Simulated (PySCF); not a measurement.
# C3H9Bi, SMILES `C[Bi](C)C`: electronic structure

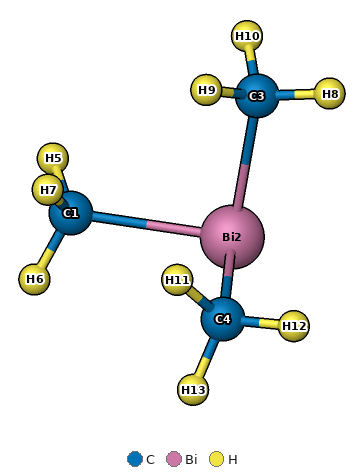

The molecule, with its atoms numbered as below. No frequency check shows the geometry to be a minimum.

Coordinates in Å:

```
C1       1.8532    0.3202   -0.9400
Bi2      0.0002   -0.0001    0.3278
C3      -1.2046    1.4455   -0.9371
C4      -0.6502   -1.7653   -0.9383
H5       2.2860    1.2889   -0.7299
H6       2.5875   -0.4495   -0.7240
H7       1.5761    0.2723   -1.9832
H8      -2.2596    1.3357   -0.7259
H9      -1.0258    1.2306   -1.9808
H10     -0.9026    2.4632   -0.7312
H11     -0.5547   -1.5019   -1.9817
H12     -1.6824   -2.0128   -0.7314
H13     -0.0274   -2.6243   -0.7287
```

Part 1: Bonding charge

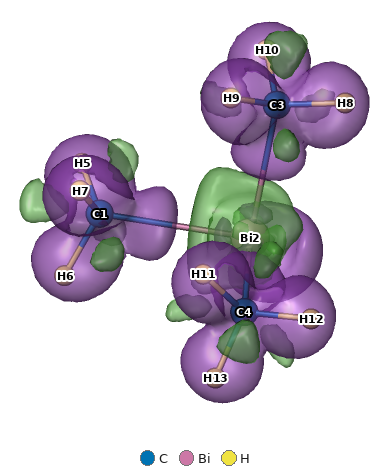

Deformation density (molecule less spherical, spin-averaged free atoms at the same positions), surfaces at ±0.05 e/Å³; purple: gain, green: loss.

PySCF calculation, CAM-B3LYP/def2-SVPD, gas phase; geometry: GFN2-xTB. Core potentials replace the inner electrons of Bi; spin–orbit coupling isn't included.

> How much density has each bond gained at its critical point, relative to the free atoms?

C1–H7, C4–H11 and C3–H9: +0.68 e/Å³ at the bond critical point (bond length 1.08 Å). C3–H10, C4–H12, C1–H5, C4–H13 and 2 more like them: +0.68 e/Å³ at the bond critical point (bond length 1.08 Å). Bi2–C3, Bi2–C4 and C1–Bi2: +0.09 e/Å³ at the bond critical point (bond length 2.27 Å). In all, 2.7 electrons gather in the regions of gain relative to the promolecule. A small or negative value marks a very polar bond, one between electron-rich atoms, whose free-atom densities already overlap strongly, a long bond to a heavier atom, or a closed-shell contact such as a hydrogen bond.

> Where do the Hirshfeld charges lie?

The highest Hirshfeld charge is on Bi2 (+0.38 e), the lowest on C1, C3 and C4 (−0.21 e).

Part 2: Bond critical points

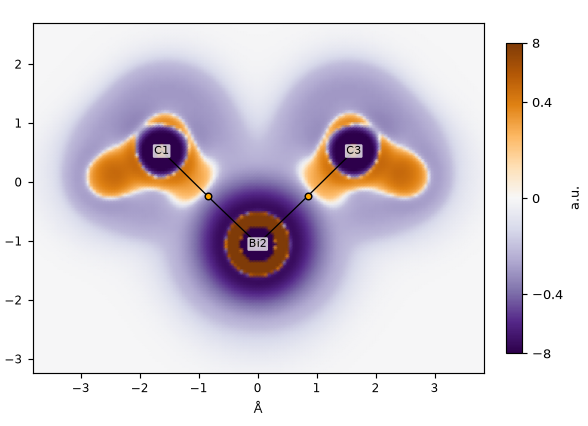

Negative Laplacian of the density (−∇²ρ) in the plane of C1, Bi2 and C3 (orange positive, purple negative, colour scale in a.u., logarithmic beyond ±0.04), with bond paths and bond critical points (dots).

> Sort the bonds in the plane by the sign of ∇²ρ at their critical points.

At none is it concentrated. Depleted (∇²ρ > 0): Bi2–C3 and C1–Bi2 (+0.11 a.u., H = −0.033).

Part 3: Electrostatic potential

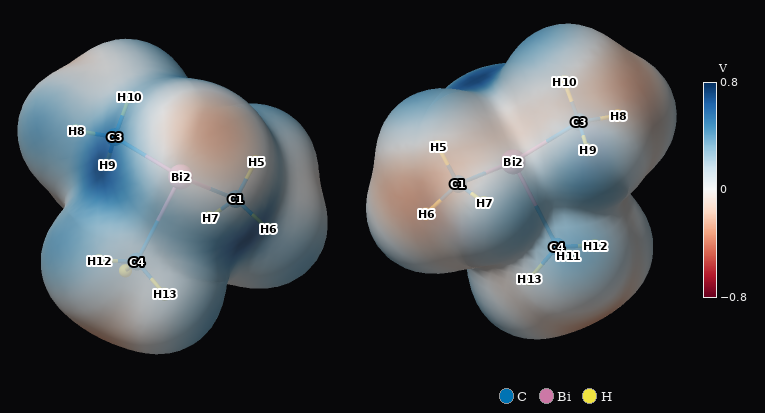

Electrostatic potential on the surface of electron density 0.001 a.u. (back view left, front view right).

> Where are the extremes of the potential on the surface?

Highest: 0.73 V, near H13 (2.23 Å), Bi2 (2.28 Å) and H6 (2.39 Å), and at like points elsewhere. Further maxima include 0.41 V, 1.3 Å from H13, and at like points elsewhere. Lowest: −0.28 V, near H6 (1.89 Å), H5 (1.92 Å), H7 (2.01 Å) and C1 (2.02 Å), and at like points elsewhere. Further minima include −0.24 V, 2.5 Å from Bi2. The surface is sampled at points, so like sites can differ by a few per cent and only the strongest of them is named.

> What volume does the surface enclose, and what is the dipole moment?

About 142 Å³; the dipole moment is 0.3 D.

Part 4: In an electric field

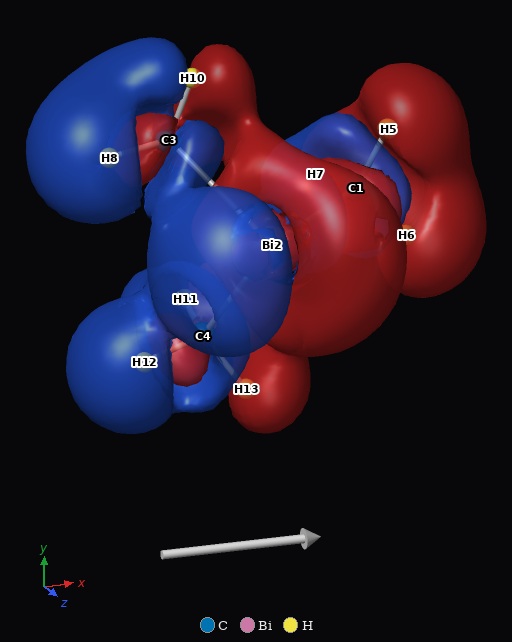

Change of the electron density in a uniform field of 0.51 V/Å along +x (arrow), surfaces at ±0.002 e/Å³ (blue: gain, red: loss).

PySCF calculation, B3LYP/def2-SVPD, gas phase; geometry: GFN2-xTB. Core potentials replace the inner electrons of Bi; spin–orbit coupling isn't included.

The field was applied in both directions; the picture shows the one opposite to the script's first.

> What dipole is induced, and what polarisability does it imply?

The induced dipole is 2.39 D (along the field); α along this axis, from the fields in both directions, is 94 bohr³ (13.9 Å³).

Part 5: Removing or adding an electron

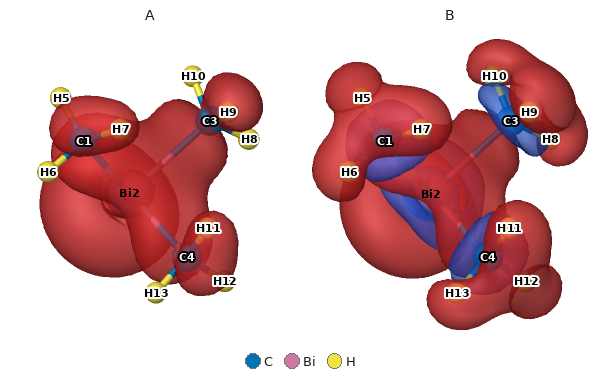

The Fukui function f⁻ from two separate SCF calculations and the density of the HOMO, at ±0.01 e/Å³ (red positive, blue negative).

Level of theory: PBE/def2-SVPD (PySCF), at a geometry from GFN2-xTB. Core potentials replace the inner electrons of Bi; spin–orbit coupling isn't included.

> Which panel is which, and how good is the frozen-orbital picture?

B is f⁻ (it has negative regions), A the HOMO density. The HOMO lies on Bi2 (56 %) and C1, C3 and C4 (11 % each); f⁻ (Hirshfeld-condensed) is largest on Bi2 (0.39); the vertical ionisation energy is 8.44 eV (the stability of the cation's solution wasn't checked). Relaxation shifts 26 % of the electron between atoms. The orbital energy is −5.67 eV.

The PySCF runs shown took 14 s, 29 s and 5.5 min on 1 thread of Intel(R) Xeon(R) 6975P-C (Granite Rapids) (shared host).
